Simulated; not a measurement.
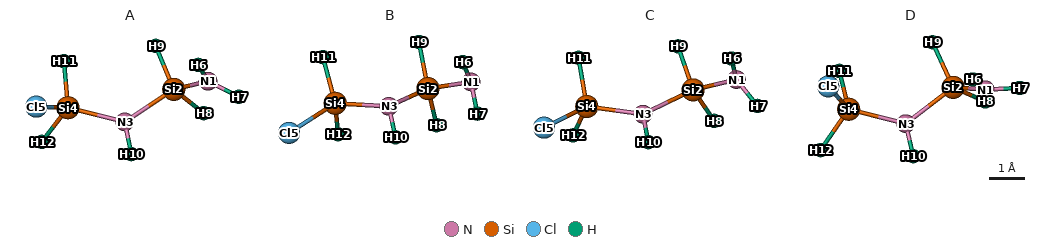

4 geometries from one relaxation of Si₂N₂H₇Cl, in shuffled order. A ball-and-stick model, seen from a free direction.

The run was meant to prepare an end point of a later path (inversion) calculation, from a guessed geometry; whether the relaxed structure still is that end point isn't judged here.

These are results of RKS B3LYP-D4/def2-mTZVP, not measurements. Settings: no spin polarisation; force threshold 0.015 eV/Å; at most 40 steps.

Question: Order the frames from highest to lowest energy.

Answer: B, C, A, D. They are steps 0, 4, 9, 24, at +36.9 kcal/mol, +3.14 kcal/mol, +0.79 kcal/mol relative to the last. Over 24 geometry steps the energy falls by 36.9 kcal/mol. The largest force component goes from 3.6 to 0.011 eV/Å. The largest move after the best rigid fit is that of Cl5, 1.56 Å. Largest moves by element: Cl 1.56 Å, H 1.43 Å, N 1.05 Å, Si 0.29 Å. Some distances before and after: Si2–Si4 2.765 → 3.116 Å, Si4–Cl5 2.021 → 2.100 Å, N1–Si2 1.648 → 1.720 Å, Si2–N3 1.673 → 1.745 Å. Bond angles that change, for instance: Si2–N3–Si4 109.2° → 128.5°, N1–Si2–N3 97.7° → 110.6°, Si2–N1–H7 109.0° → 121.3°.

Time and hardware: the B3LYP-D4/def2-mTZVP relaxation behind this (12 atoms in its input) took 87 s on 2 threads of Arm Neoverse V2, with a peak memory of 0.3 GiB. The command was `dft run input.yaml --threads 2 --pin off --max-ram 3072MiB --backend cpu --events-out ev --progress --plain --runs-dir out`. The host was shared with other jobs. The program was a development build.
